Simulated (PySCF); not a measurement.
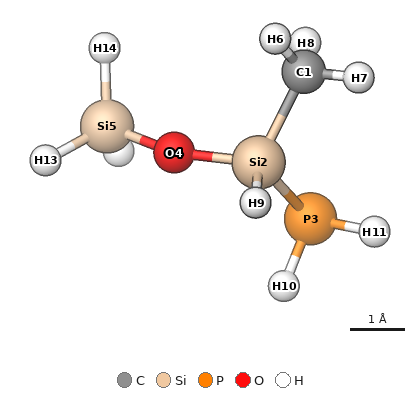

Fig. 1: The structure (ball-and-stick view, seen at a tilt; atoms are numbered from 1 in the order of the input). Bond lengths as drawn: C–H 1.09 Å, C–Si 1.90 Å, H–P 1.38 Å, H–Si 1.46 to 1.47 Å, O–Si 1.62 Å and P–Si 2.25 Å.

## Run report: CH₉OPSi₂, spin–spin coupling calculation

The run: spin–spin coupling calculation of CH₉OPSi₂. Method and program: X3LYP/aug-pcSseg-1 indirect spin-spin coupling, non-relativistic, gas phase (PySCF 2.14.0).

Some settings of this run were made unusual or wrong on purpose. The geometry comes from this level: GFN2-xTB. Figures and captions count atoms from 1; the log counts them from 0 in places.

The input
```
{"job": {"kind": "j", "xc": "X3LYP", "basis": "aug-pcSseg-1", "grid": 0, "scf": {"max_cycle": 58}}, "charge": 0, "multiplicity": 1}
C     -1.535171    -0.882139     0.761518
Si    -0.276460     0.508847     0.460503
P     -1.060612     1.808348    -1.196762
O      1.147584    -0.102624    -0.022624
Si     2.129115    -0.910541    -1.031603
H     -1.135086    -1.629278     1.439841
H     -2.452992    -0.495700     1.193977
H     -1.794779    -1.382333    -0.168352
H      0.096179     1.201073     1.698601
H     -0.207390     2.868865    -0.943208
H     -2.076192     2.363226    -0.437274
H      1.933127    -0.394124    -2.384768
H      3.459323    -0.627943    -0.501673
H      1.772677    -2.326149    -0.945102
```

The first line tells a small driver script what to run in PySCF; the rest is the geometry in Å.

Machine: 1 CPU thread, shared host.

Launch command:
```bash
OMP_NUM_THREADS=1 python <driver script> task.json out
```

The program's output
```
final grid: 12624 points
cycle   1  E = -1038.8360483757  dE =  2.770e-01  |g| = 8.815e-01  |ddm| = 4.987e+00
cycle   2  E = -1038.5151539486  dE =  3.209e-01  |g| = 1.547e+00  |ddm| = 3.148e+00
cycle   3  E = -1038.9720534337  dE = -4.569e-01  |g| = 1.602e-01  |ddm| = 2.423e+00
cycle   4  E = -1038.9770471828  dE = -4.994e-03  |g| = 6.240e-02  |ddm| = 3.627e-01
cycle   5  E = -1038.9780008254  dE = -9.536e-04  |g| = 9.779e-03  |ddm| = 8.427e-02
cycle   6  E = -1038.9780257482  dE = -2.492e-05  |g| = 2.719e-03  |ddm| = 2.869e-02
cycle   7  E = -1038.9780274393  dE = -1.691e-06  |g| = 5.826e-04  |ddm| = 8.115e-03
cycle   8  E = -1038.9780275425  dE = -1.032e-07  |g| = 1.539e-04  |ddm| = 2.330e-03
cycle   9  E = -1038.9780275499  dE = -7.338e-09  |g| = 2.249e-05  |ddm| = 4.522e-04
cycle  10  E = -1038.9780275500  dE = -9.732e-11  |g| = 5.918e-06  |ddm| = 6.264e-05
converged SCF energy = -1038.9780275500

Indirect spin-spin couplings (Hz)
  i      j    bonds     total        FC       PSO       DSO        SD
  0 C    1 Si   1    -60.495   -61.465     2.338    -0.103    -1.266
  0 C    2 P    2     20.701    21.454    -0.598    -0.019    -0.136
  0 C    3 O    2     -1.688    -1.881     0.189     0.004         -
  0 C    4 Si   3      0.132     0.118    -0.015     0.024     0.005
  0 C    5 H    1    139.001   136.495     1.828     0.679         -
  0 C    6 H    1    136.193   133.613     1.911     0.669         -
  0 C    7 H    1    138.971   136.430     1.842     0.699         -
  0 C    8 H    2     10.879    11.153    -0.048    -0.226         -
  0 C    9 H    3      4.983     5.247     0.116    -0.380         -
  0 C   10 H    3     -0.607    -0.612    -0.019     0.024         -
  1 Si   2 P    1      8.567     8.213     8.966    -0.099    -8.513
  1 Si   3 O    1     -5.835    -0.150    -6.045     0.080     0.280
  1 Si   4 Si   2     -2.487    -2.581    -0.123    -0.053     0.269
  1 Si   5 H    2      6.653     6.502     0.243     0.044    -0.136
  1 Si   6 H    2      2.146     2.135     0.181     0.040    -0.209
  1 Si   7 H    2      6.746     6.583     0.270     0.031    -0.138
  1 Si   8 H    1   -218.608  -218.993     1.142    -0.431    -0.327
  1 Si   9 H    2      6.906     6.670     0.338    -0.036    -0.066
  1 Si  10 H    2      4.299     4.222     0.230    -0.046    -0.107
  1 Si  11 H    3      0.245     0.223    -0.075     0.121    -0.023
  1 Si  12 H    3     -4.748    -4.723    -0.217     0.260    -0.069
  1 Si  13 H    3      0.219     0.199    -0.097     0.147    -0.029
  2 P    3 O    2     -8.520    -8.698     0.901     0.002    -0.725
  2 P    4 Si   3     -2.258    -2.303    -0.001     0.027     0.019
  2 P    5 H    3     11.939    12.102     0.227    -0.533     0.143
  2 P    6 H    3     -1.432    -1.370     0.166    -0.071    -0.158
  2 P    7 H    3      2.956     3.169    -0.127     0.066    -0.152
  2 P    8 H    2     -2.503    -1.441    -0.523    -0.396    -0.143
  2 P    9 H    1    183.667   175.187     7.946     0.443     0.091
  2 P   10 H    1    183.153   174.183     8.369     0.436     0.164
  2 P   11 H    4      1.056     0.953     0.010     0.191    -0.098
  2 P   12 H    4     -0.159    -0.017     0.226    -0.316    -0.052
  3 O    4 Si   1     -1.911     3.086    -5.482     0.063     0.422
  3 O    5 H    3     -0.257    -0.223     0.005    -0.039         -
  3 O    6 H    3     -3.410    -3.597    -0.033     0.220         -
  3 O    7 H    3      0.154     0.165    -0.012     0.001         -
  3 O    8 H    2    -13.129   -13.209     0.071     0.010         -
  3 O    9 H    3      0.289     0.324    -0.009    -0.026         -
  3 O   10 H    3     -3.488    -3.723     0.020     0.215         -
  3 O   11 H    2     -4.584    -4.641    -0.053     0.110         -
  3 O   12 H    2    -10.425   -10.453    -0.025     0.052         -
  3 O   13 H    2     -5.558    -5.607    -0.049     0.099         -
  4 Si   8 H    3     -4.470    -4.448    -0.233     0.283    -0.072
  4 Si  11 H    1   -199.269  -199.705     1.045    -0.267    -0.342
  4 Si  12 H    1   -209.101  -209.539     1.033    -0.254    -0.341
  4 Si  13 H    1   -199.304  -199.746     1.034    -0.262    -0.330
  5 H    6 H    2    -12.936   -13.260     2.791    -2.468         -
  5 H    7 H    2    -12.405   -12.761     2.712    -2.356         -
  5 H    8 H    3      0.040     0.212     0.248    -0.421         -
  5 H    9 H    4      1.624     2.222     0.899    -1.498         -
  5 H   10 H    4     -0.177     0.064     0.816    -1.058         -
  5 H   11 H    5     -0.312    -0.001     0.528    -0.840         -
  5 H   12 H    5     -0.284    -0.016     0.371    -0.639         -
  5 H   13 H    5      0.268     0.013    -0.385     0.640         -
  6 H    7 H    2    -13.051   -13.415     2.733    -2.369         -
  6 H    8 H    3     -0.581    -0.422     0.270    -0.429         -
  6 H    9 H    4     -0.767    -0.181     0.606    -1.192         -
  6 H   10 H    4      1.065     0.708    -0.545     0.902         -
  6 H   11 H    5     -0.279    -0.001     0.672    -0.949         -
  6 H   12 H    5     -0.350     0.015     0.772    -1.137         -
  6 H   13 H    5     -0.156    -0.078     0.646    -0.723         -
  7 H    8 H    3      6.497     7.390     1.409    -2.302         -
  7 H    9 H    4     -0.589     0.158     0.751    -1.497         -
  7 H   12 H    5     -0.438    -0.003     0.592    -1.026         -
  7 H   13 H    5      0.366     0.093    -0.443     0.717         -
  8 H    9 H    3      3.287     3.130    -0.205     0.362         -
  8 H   10 H    3      0.429     0.452    -0.023     0.000         -
  8 H   11 H    4     -0.417     0.117     0.802    -1.336         -
  8 H   12 H    4     -0.260    -0.137     0.394    -0.517         -
  8 H   13 H    4     -0.284     0.174     0.754    -1.211         -
  9 H   10 H    2    -12.120   -12.171     0.870    -0.820         -
  9 H   13 H    5     -0.453    -0.003     0.572    -1.022         -
 10 H   11 H    5     -0.459     0.058     0.510    -1.027         -
 10 H   12 H    5     -0.558    -0.060     0.601    -1.099         -
 10 H   13 H    5     -0.522    -0.043     0.568    -1.047         -
 11 H   12 H    2     10.416    11.765     0.971    -2.320         -
 11 H   13 H    2     10.819    12.070     0.901    -2.151         -
 12 H   13 H    2     10.221    11.577     0.972    -2.329         -
```

Outcome

```csv
quantity,value
outcome,converged
total energy,−1038.978028 hartree
HOMO,−7.16 eV
LUMO,−0.53 eV
dipole moment,0.70 D
wall time,47 s
peak memory,0.95 GiB
```

What went wrong

Some settings of this run were drawn to be unusual or wrong; see grid = 0. It converged; results that depend on the unusual settings are not reference values.

Hardware: one thread of Arm Neoverse V2. The machine was shared with other jobs.
